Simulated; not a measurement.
# Molecular dynamics, with input and output: C₄H₁₂SSi (part 1 of 5)

C₄H₁₂SSi, computed with RKS PBE-D4/STO-3G.

It belongs to a series of runs on one base structure; here: dynamics from the start.

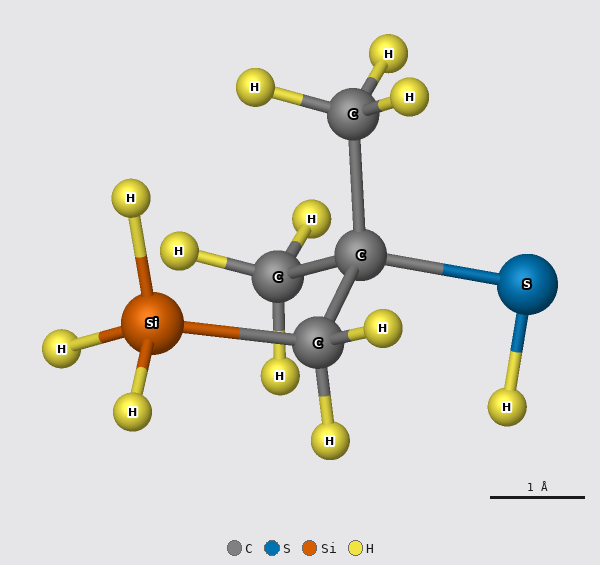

*The input geometry (ball-and-stick view, seen at a tilt).*

### Input file
```yaml
crystal:
  periodic: [false, false, false]
  atoms:
    - { symbol: C, position_ang: [-1.367192, 0.558102, -0.758355] }
    - { symbol: C, position_ang: [-0.547825, 0.193003, 0.528029] }
    - { symbol: C, position_ang: [-0.750496, -1.324452, 0.859323] }
    - { symbol: S, position_ang: [-1.213191, 1.124273, 1.991586] }
    - { symbol: C, position_ang: [0.979152, 0.526118, 0.329578] }
    - { symbol: Si, position_ang: [1.889695, -0.375302, -1.066421] }
    - { symbol: H, position_ang: [-1.225146, 1.623009, -1.023492] }
    - { symbol: H, position_ang: [-2.445872, 0.380461, -0.591776] }
    - { symbol: H, position_ang: [-1.042313, -0.057241, -1.618947] }
    - { symbol: H, position_ang: [-1.817876, -1.536413, 1.056748] }
    - { symbol: H, position_ang: [-0.422431, -1.954529, 0.012249] }
    - { symbol: H, position_ang: [-0.165842, -1.609789, 1.753792] }
    - { symbol: H, position_ang: [-0.936952, 2.352531, 1.448267] }
    - { symbol: H, position_ang: [1.502387, 0.316708, 1.282865] }
    - { symbol: H, position_ang: [1.074658, 1.616486, 0.156973] }
    - { symbol: H, position_ang: [1.869856, -1.816321, -0.871083] }
    - { symbol: H, position_ang: [1.305872, -0.072997, -2.3638] }
    - { symbol: H, position_ang: [3.275816, 0.067851, -1.073637] }
basis:
  gaussian: { orbitals: STO-3G }
hamiltonian:
  xc: pbe
  dispersion: d4
md:
  timestep: 1.0
  n_steps: 159
  ensemble: nvt_langevin
  temperature: 100.0
  initial_velocities: maxwell_boltzmann
  seed: 22966
  friction: 0.005
```

Launched with:
```bash
dft run input.yaml --threads 1 --pin off --max-ram 2048MiB --backend cpu --events-out ev --progress --plain --runs-dir out
```

### Output
```
Engine: dft, x86_64-unknown-linux-gnu
Functional definition: PBE
  parameter kappa = 0.804
  parameter beta = 0.06672455060314922
  exchange = pbe_x(kappa = kappa, mu = beta*pi^2/3)
  correlation = pbe_c(beta = beta)
713 factors; integrals over basis functions are off by at most 1.3e-5 eV
mean field evaluation 1: about -22778.2082 eV, gradient 1.7e1 eV
mean field evaluation 2: about -22778.1691 eV, gradient 1.8e1 eV
mean field evaluation 4: about -22779.1665 eV, gradient 7.0e-1 eV
mean field evaluation 8: about -22779.0025 eV, gradient 2.8e-2 eV
mean field -22779.00247098 eV, -837.1129006462 hartree, gradient 4.6e-5 eV, S^2 0.000000; 0 other end points of the search recorded, 0 dependent functions left out
the calculation of the forces begins
reference -22779.00249842 eV, -837.1129016546 hartree; 33, 33 occupied and 17, 17 virtual orbitals, 713 factors
md step     0: t =     0.00 fs  T =    94.4 K  F+E_penalty+E_count = -22779.49015512 eV  E_kin = 0.219742 eV  (22 SCF iters)
these checks for a lower state are left out or cut short: starts, cluster_reference, orbital_swaps, neighbouring_geometries, increment
713 factors; integrals over basis functions are off by at most 1.3e-5 eV
mean field evaluation 16: about -22779.1410 eV, gradient 2.6e-3 eV
mean field -22778.97436107 eV, -837.1118676260 hartree, gradient 1.3e-5 eV, S^2 0.000000; 0 other end points of the search recorded, 0 dependent functions left out
the calculation of the forces begins
reference -22778.97438855 eV, -837.1118686357 hartree; 33, 33 occupied and 17, 17 virtual orbitals, 713 factors
md step     1: t =     1.00 fs  T =    81.3 K  F+E_penalty+E_count = -22779.46196480 eV  E_kin = 0.189197 eV  (25 SCF iters, 3 dispersion substeps)
[... from here on the SCF iterations and repeated set-up lines of each step are left out, up to the last step ...]
md step     2: t =     2.00 fs  T =    59.1 K  F+E_penalty+E_count = -22779.40953530 eV  E_kin = 0.137427 eV  (25 SCF iters, 3 dispersion substeps)
md step     3: t =     3.00 fs  T =    50.3 K  F+E_penalty+E_count = -22779.38839553 eV  E_kin = 0.117111 eV  (25 SCF iters, 3 dispersion substeps)
md step     4: t =     4.00 fs  T =    53.0 K  F+E_penalty+E_count = -22779.40598161 eV  E_kin = 0.123279 eV  (24 SCF iters, 3 dispersion substeps)
md step     5: t =     5.00 fs  T =    59.8 K  F+E_penalty+E_count = -22779.41881047 eV  E_kin = 0.139176 eV  (25 SCF iters, 3 dispersion substeps)
md step     6: t =     6.00 fs  T =    49.1 K  F+E_penalty+E_count = -22779.39714732 eV  E_kin = 0.114130 eV  (25 SCF iters, 3 dispersion substeps)
md step     7: t =     7.00 fs  T =    38.3 K  F+E_penalty+E_count = -22779.36650674 eV  E_kin = 0.089140 eV  (25 SCF iters, 3 dispersion substeps)
md step     8: t =     8.00 fs  T =    42.6 K  F+E_penalty+E_count = -22779.36856691 eV  E_kin = 0.099049 eV  (25 SCF iters, 3 dispersion substeps)
md step     9: t =     9.00 fs  T =    53.3 K  F+E_penalty+E_count = -22779.40281993 eV  E_kin = 0.123923 eV  (25 SCF iters, 3 dispersion substeps)
md step    10: t =    10.00 fs  T =    65.2 K  F+E_penalty+E_count = -22779.42768888 eV  E_kin = 0.151706 eV  (25 SCF iters, 3 dispersion substeps)
md step    11: t =    11.00 fs  T =    59.1 K  F+E_penalty+E_count = -22779.41927122 eV  E_kin = 0.137556 eV  (25 SCF iters, 3 dispersion substeps)
md step    12: t =    12.00 fs  T =    49.2 K  F+E_penalty+E_count = -22779.39942762 eV  E_kin = 0.114368 eV  (25 SCF iters, 3 dispersion substeps)
md step    13: t =    13.00 fs  T =    48.1 K  F+E_penalty+E_count = -22779.39428395 eV  E_kin = 0.111932 eV  (25 SCF iters, 3 dispersion substeps)
md step    14: t =    14.00 fs  T =    49.0 K  F+E_penalty+E_count = -22779.40011952 eV  E_kin = 0.113959 eV  (25 SCF iters, 3 dispersion substeps)
md step    15: t =    15.00 fs  T =    49.9 K  F+E_penalty+E_count = -22779.39988584 eV  E_kin = 0.116003 eV  (25 SCF iters, 3 dispersion substeps)
md step    16: t =    16.00 fs  T =    45.6 K  F+E_penalty+E_count = -22779.38665566 eV  E_kin = 0.106033 eV  (25 SCF iters, 3 dispersion substeps)
md step    17: t =    17.00 fs  T =    42.6 K  F+E_penalty+E_count = -22779.37457917 eV  E_kin = 0.099142 eV  (23 SCF iters, 3 dispersion substeps)
md step    18: t =    18.00 fs  T =    41.8 K  F+E_penalty+E_count = -22779.37776211 eV  E_kin = 0.097223 eV  (25 SCF iters, 3 dispersion substeps)
md step    19: t =    19.00 fs  T =    47.9 K  F+E_penalty+E_count = -22779.39082826 eV  E_kin = 0.111547 eV  (25 SCF iters, 3 dispersion substeps)
md step    20: t =    20.00 fs  T =    46.1 K  F+E_penalty+E_count = -22779.39266724 eV  E_kin = 0.107281 eV  (25 SCF iters, 3 dispersion substeps)
md step    21: t =    21.00 fs  T =    43.3 K  F+E_penalty+E_count = -22779.38170895 eV  E_kin = 0.100695 eV  (25 SCF iters, 3 dispersion substeps)
md step    22: t =    22.00 fs  T =    36.7 K  F+E_penalty+E_count = -22779.37606871 eV  E_kin = 0.085444 eV  (25 SCF iters, 3 dispersion substeps)
md step    23: t =    23.00 fs  T =    40.4 K  F+E_penalty+E_count = -22779.38252158 eV  E_kin = 0.093883 eV  (25 SCF iters, 3 dispersion substeps)
md step    24: t =    24.00 fs  T =    38.6 K  F+E_penalty+E_count = -22779.38091227 eV  E_kin = 0.089816 eV  (25 SCF iters, 3 dispersion substeps)
md step    25: t =    25.00 fs  T =    34.8 K  F+E_penalty+E_count = -22779.36449453 eV  E_kin = 0.081046 eV  (25 SCF iters, 3 dispersion substeps)
md step    26: t =    26.00 fs  T =    32.8 K  F+E_penalty+E_count = -22779.35338861 eV  E_kin = 0.076230 eV  (25 SCF iters, 3 dispersion substeps)
md step    27: t =    27.00 fs  T =    40.6 K  F+E_penalty+E_count = -22779.36540510 eV  E_kin = 0.094471 eV  (25 SCF iters, 3 dispersion substeps)
md step    28: t =    28.00 fs  T =    49.4 K  F+E_penalty+E_count = -22779.38893423 eV  E_kin = 0.115015 eV  (25 SCF iters, 3 dispersion substeps)
md step    29: t =    29.00 fs  T =    53.7 K  F+E_penalty+E_count = -22779.39902800 eV  E_kin = 0.124906 eV  (25 SCF iters, 3 dispersion substeps)
md step    30: t =    30.00 fs  T =    48.9 K  F+E_penalty+E_count = -22779.38996819 eV  E_kin = 0.113703 eV  (25 SCF iters, 3 dispersion substeps)
md step    31: t =    31.00 fs  T =    48.2 K  F+E_penalty+E_count = -22779.38307040 eV  E_kin = 0.112169 eV  (25 SCF iters, 3 dispersion substeps)
md step    32: t =    32.00 fs  T =    55.9 K  F+E_penalty+E_count = -22779.39622312 eV  E_kin = 0.129970 eV  (25 SCF iters, 3 dispersion substeps)
md step    33: t =    33.00 fs  T =    63.7 K  F+E_penalty+E_count = -22779.41323584 eV  E_kin = 0.148310 eV  (25 SCF iters, 3 dispersion substeps)
md step    34: t =    34.00 fs  T =    59.6 K  F+E_penalty+E_count = -22779.40792997 eV  E_kin = 0.138631 eV  (25 SCF iters, 3 dispersion substeps)
md step    35: t =    35.00 fs  T =    47.4 K  F+E_penalty+E_count = -22779.37969480 eV  E_kin = 0.110398 eV  (26 SCF iters, 3 dispersion substeps)
md step    36: t =    36.00 fs  T =    36.6 K  F+E_penalty+E_count = -22779.35677953 eV  E_kin = 0.085117 eV  (23 SCF iters, 3 dispersion substeps)
md step    37: t =    37.00 fs  T =    38.6 K  F+E_penalty+E_count = -22779.36517486 eV  E_kin = 0.089790 eV  (19 SCF iters, 3 dispersion substeps)
md step    38: t =    38.00 fs  T =    50.1 K  F+E_penalty+E_count = -22779.38824070 eV  E_kin = 0.116644 eV  (26 SCF iters, 3 dispersion substeps)
md step    39: t =    39.00 fs  T =    52.1 K  F+E_penalty+E_count = -22779.39233055 eV  E_kin = 0.121245 eV  (25 SCF iters, 3 dispersion substeps)
md step    40: t =    40.00 fs  T =    51.5 K  F+E_penalty+E_count = -22779.37813427 eV  E_kin = 0.119744 eV  (25 SCF iters, 3 dispersion substeps)
md step    41: t =    41.00 fs  T =    50.9 K  F+E_penalty+E_count = -22779.37153930 eV  E_kin = 0.118382 eV  (25 SCF iters, 3 dispersion substeps)
md step    42: t =    42.00 fs  T =    60.7 K  F+E_penalty+E_count = -22779.38749299 eV  E_kin = 0.141173 eV  (25 SCF iters, 3 dispersion substeps)
md step    43: t =    43.00 fs  T =    69.3 K  F+E_penalty+E_count = -22779.40914646 eV  E_kin = 0.161353 eV  (25 SCF iters, 3 dispersion substeps)
md step    44: t =    44.00 fs  T =    70.6 K  F+E_penalty+E_count = -22779.41662272 eV  E_kin = 0.164300 eV  (25 SCF iters, 3 dispersion substeps)
md step    45: t =    45.00 fs  T =    70.9 K  F+E_penalty+E_count = -22779.41152741 eV  E_kin = 0.164906 eV  (25 SCF iters, 3 dispersion substeps)
md step    46: t =    46.00 fs  T =    68.4 K  F+E_penalty+E_count = -22779.40664794 eV  E_kin = 0.159228 eV  (25 SCF iters, 3 dispersion substeps)
md step    47: t =    47.00 fs  T =    70.3 K  F+E_penalty+E_count = -22779.40256281 eV  E_kin = 0.163557 eV  (25 SCF iters, 3 dispersion substeps)
md step    48: t =    48.00 fs  T =    67.4 K  F+E_penalty+E_count = -22779.39204722 eV  E_kin = 0.156710 eV  (25 SCF iters, 3 dispersion substeps)
md step    49: t =    49.00 fs  T =    62.9 K  F+E_penalty+E_count = -22779.38396025 eV  E_kin = 0.146238 eV  (25 SCF iters, 3 dispersion substeps)
md step    50: t =    50.00 fs  T =    66.5 K  F+E_penalty+E_count = -22779.39239146 eV  E_kin = 0.154608 eV  (25 SCF iters, 3 dispersion substeps)
md step    51: t =    51.00 fs  T =    71.3 K  F+E_penalty+E_count = -22779.40926879 eV  E_kin = 0.165983 eV  (25 SCF iters, 3 dispersion substeps)
md step    52: t =    52.00 fs  T =    74.9 K  F+E_penalty+E_count = -22779.41347250 eV  E_kin = 0.174240 eV  (25 SCF iters, 3 dispersion substeps)
md step    53: t =    53.00 fs  T =    67.6 K  F+E_penalty+E_count = -22779.39869428 eV  E_kin = 0.157279 eV  (25 SCF iters, 3 dispersion substeps)
md step    54: t =    54.00 fs  T =    59.9 K  F+E_penalty+E_count = -22779.38084286 eV  E_kin = 0.139431 eV  (25 SCF iters, 3 dispersion substeps)
md step    55: t =    55.00 fs  T =    65.2 K  F+E_penalty+E_count = -22779.38095420 eV  E_kin = 0.151752 eV  (23 SCF iters, 3 dispersion substeps)
md step    56: t =    56.00 fs  T =    69.9 K  F+E_penalty+E_count = -22779.40143262 eV  E_kin = 0.162737 eV  (25 SCF iters, 3 dispersion substeps)
md step    57: t =    57.00 fs  T =    74.6 K  F+E_penalty+E_count = -22779.42034764 eV  E_kin = 0.173680 eV  (25 SCF iters, 3 dispersion substeps)
md step    58: t =    58.00 fs  T =    74.3 K  F+E_penalty+E_count = -22779.41607135 eV  E_kin = 0.172824 eV  (25 SCF iters, 3 dispersion substeps)
md step    59: t =    59.00 fs  T =    62.5 K  F+E_penalty+E_count = -22779.39642541 eV  E_kin = 0.145346 eV  (25 SCF iters, 3 dispersion substeps)
md step    60: t =    60.00 fs  T =    64.7 K  F+E_penalty+E_count = -22779.39524286 eV  E_kin = 0.150650 eV  (25 SCF iters, 3 dispersion substeps)
md step    61: t =    61.00 fs  T =    72.7 K  F+E_penalty+E_count = -22779.41721643 eV  E_kin = 0.169067 eV  (25 SCF iters, 3 dispersion substeps)
md step    62: t =    62.00 fs  T =    86.4 K  F+E_penalty+E_count = -22779.43706167 eV  E_kin = 0.200926 eV  (25 SCF iters, 3 dispersion substeps)
md step    63: t =    63.00 fs  T =    84.4 K  F+E_penalty+E_count = -22779.42935080 eV  E_kin = 0.196340 eV  (25 SCF iters, 3 dispersion substeps)
md step    64: t =    64.00 fs  T =    75.7 K  F+E_penalty+E_count = -22779.39971712 eV  E_kin = 0.176124 eV  (25 SCF iters, 3 dispersion substeps)
md step    65: t =    65.00 fs  T =    63.3 K  F+E_penalty+E_count = -22779.37603696 eV  E_kin = 0.147263 eV  (25 SCF iters, 3 dispersion substeps)
md step    66: t =    66.00 fs  T =    62.7 K  F+E_penalty+E_count = -22779.37216865 eV  E_kin = 0.145941 eV  (25 SCF iters, 3 dispersion substeps)
md step    67: t =    67.00 fs  T =    63.9 K  F+E_penalty+E_count = -22779.37674679 eV  E_kin = 0.148699 eV  (25 SCF iters, 3 dispersion substeps)
md step    68: t =    68.00 fs  T =    62.1 K  F+E_penalty+E_count = -22779.37682359 eV  E_kin = 0.144578 eV  (25 SCF iters, 3 dispersion substeps)
md step    69: t =    69.00 fs  T =    62.7 K  F+E_penalty+E_count = -22779.37509032 eV  E_kin = 0.145923 eV  (25 SCF iters, 3 dispersion substeps)
md step    70: t =    70.00 fs  T =    63.8 K  F+E_penalty+E_count = -22779.37371597 eV  E_kin = 0.148433 eV  (25 SCF iters, 3 dispersion substeps)
md step    71: t =    71.00 fs  T =    65.5 K  F+E_penalty+E_count = -22779.37571570 eV  E_kin = 0.152333 eV  (25 SCF iters, 3 dispersion substeps)
md step    72: t =    72.00 fs  T =    74.9 K  F+E_penalty+E_count = -22779.38500983 eV  E_kin = 0.174175 eV  (25 SCF iters, 3 dispersion substeps)
md step    73: t =    73.00 fs  T =    82.1 K  F+E_penalty+E_count = -22779.39730079 eV  E_kin = 0.191049 eV  (25 SCF iters, 3 dispersion substeps)
md step    74: t =    74.00 fs  T =    86.0 K  F+E_penalty+E_count = -22779.40535272 eV  E_kin = 0.199984 eV  (23 SCF iters, 3 dispersion substeps)
md step    75: t =    75.00 fs  T =    86.9 K  F+E_penalty+E_count = -22779.40425696 eV  E_kin = 0.202205 eV  (25 SCF iters, 3 dispersion substeps)
md step    76: t =    76.00 fs  T =    84.3 K  F+E_penalty+E_count = -22779.39309002 eV  E_kin = 0.196104 eV  (25 SCF iters, 3 dispersion substeps)
md step    77: t =    77.00 fs  T =    79.6 K  F+E_penalty+E_count = -22779.37740771 eV  E_kin = 0.185093 eV  (25 SCF iters, 3 dispersion substeps)
md step    78: t =    78.00 fs  T =    74.6 K  F+E_penalty+E_count = -22779.36936844 eV  E_kin = 0.173518 eV  (25 SCF iters, 3 dispersion substeps)
md step    79: t =    79.00 fs  T =    78.7 K  F+E_penalty+E_count = -22779.37775356 eV  E_kin = 0.183055 eV  (25 SCF iters, 3 dispersion substeps)
md step    80: t =    80.00 fs  T =    82.9 K  F+E_penalty+E_count = -22779.39458712 eV  E_kin = 0.192956 eV  (25 SCF iters, 3 dispersion substeps)
md step    81: t =    81.00 fs  T =    85.4 K  F+E_penalty+E_count = -22779.39851181 eV  E_kin = 0.198587 eV  (25 SCF iters, 3 dispersion substeps)
md step    82: t =    82.00 fs  T =    79.9 K  F+E_penalty+E_count = -22779.38445912 eV  E_kin = 0.185857 eV  (25 SCF iters, 3 dispersion substeps)
md step    83: t =    83.00 fs  T =    75.5 K  F+E_penalty+E_count = -22779.37165583 eV  E_kin = 0.175756 eV  (25 SCF iters, 3 dispersion substeps)
md step    84: t =    84.00 fs  T =    75.7 K  F+E_penalty+E_count = -22779.37656415 eV  E_kin = 0.176109 eV  (25 SCF iters, 3 dispersion substeps)
md step    85: t =    85.00 fs  T =    81.8 K  F+E_penalty+E_count = -22779.38824531 eV  E_kin = 0.190301 eV  (25 SCF iters, 3 dispersion substeps)
md step    86: t =    86.00 fs  T =    77.9 K  F+E_penalty+E_count = -22779.38322305 eV  E_kin = 0.181231 eV  (25 SCF iters, 3 dispersion substeps)
md step    87: t =    87.00 fs  T =    70.3 K  F+E_penalty+E_count = -22779.35879983 eV  E_kin = 0.163671 eV  (25 SCF iters, 3 dispersion substeps)
md step    88: t =    88.00 fs  T =    66.7 K  F+E_penalty+E_count = -22779.33892153 eV  E_kin = 0.155147 eV  (25 SCF iters, 3 dispersion substeps)
md step    89: t =    89.00 fs  T =    69.6 K  F+E_penalty+E_count = -22779.34442277 eV  E_kin = 0.162050 eV  (25 SCF iters, 3 dispersion substeps)
md step    90: t =    90.00 fs  T =    81.0 K  F+E_penalty+E_count = -22779.36575356 eV  E_kin = 0.188362 eV  (25 SCF iters, 3 dispersion substeps)
md step    91: t =    91.00 fs  T =    82.2 K  F+E_penalty+E_count = -22779.37902609 eV  E_kin = 0.191233 eV  (25 SCF iters, 3 dispersion substeps)
md step    92: t =    92.00 fs  T =    79.3 K  F+E_penalty+E_count = -22779.37581220 eV  E_kin = 0.184411 eV  (26 SCF iters, 3 dispersion substeps)
md step    93: t =    93.00 fs  T =    78.8 K  F+E_penalty+E_count = -22779.36633637 eV  E_kin = 0.183359 eV  (23 SCF iters, 3 dispersion substeps)
md step    94: t =    94.00 fs  T =    79.6 K  F+E_penalty+E_count = -22779.36343693 eV  E_kin = 0.185299 eV  (26 SCF iters, 3 dispersion substeps)
md step    95: t =    95.00 fs  T =    78.9 K  F+E_penalty+E_count = -22779.37021727 eV  E_kin = 0.183513 eV  (26 SCF iters, 3 dispersion substeps)
md step    96: t =    96.00 fs  T =    78.5 K  F+E_penalty+E_count = -22779.37306077 eV  E_kin = 0.182609 eV  (26 SCF iters, 3 dispersion substeps)
md step    97: t =    97.00 fs  T =    70.5 K  F+E_penalty+E_count = -22779.36158090 eV  E_kin = 0.164052 eV  (26 SCF iters, 3 dispersion substeps)
md step    98: t =    98.00 fs  T =    65.2 K  F+E_penalty+E_count = -22779.34524419 eV  E_kin = 0.151662 eV  (26 SCF iters, 3 dispersion substeps)
md step    99: t =    99.00 fs  T =    63.2 K  F+E_penalty+E_count = -22779.33587893 eV  E_kin = 0.146960 eV  (25 SCF iters, 3 dispersion substeps)
md step   100: t =   100.00 fs  T =    61.5 K  F+E_penalty+E_count = -22779.33421019 eV  E_kin = 0.143154 eV  (25 SCF iters, 3 dispersion substeps)
md step   101: t =   101.00 fs  T =    66.3 K  F+E_penalty+E_count = -22779.33948421 eV  E_kin = 0.154246 eV  (25 SCF iters, 3 dispersion substeps)
md step   102: t =   102.00 fs  T =    70.9 K  F+E_penalty+E_count = -22779.35018168 eV  E_kin = 0.164885 eV  (25 SCF iters, 3 dispersion substeps)
md step   103: t =   103.00 fs  T =    70.5 K  F+E_penalty+E_count = -22779.35675092 eV  E_kin = 0.164124 eV  (25 SCF iters, 3 dispersion substeps)
md step   104: t =   104.00 fs  T =    69.1 K  F+E_penalty+E_count = -22779.35378293 eV  E_kin = 0.160832 eV  (25 SCF iters, 3 dispersion substeps)
md step   105: t =   105.00 fs  T =    67.2 K  F+E_penalty+E_count = -22779.35016523 eV  E_kin = 0.156263 eV  (25 SCF iters, 3 dispersion substeps)
md step   106: t =   106.00 fs  T =    68.3 K  F+E_penalty+E_count = -22779.35569955 eV  E_kin = 0.158893 eV  (25 SCF iters, 3 dispersion substeps)
```

Timing: the PBE-D4/STO-3G dynamics run behind this (18 atoms in its input) needed 6.9 min of wall time on one thread of AMD EPYC 9R45 (Zen 5). The host was shared with other jobs. The program was a development build.
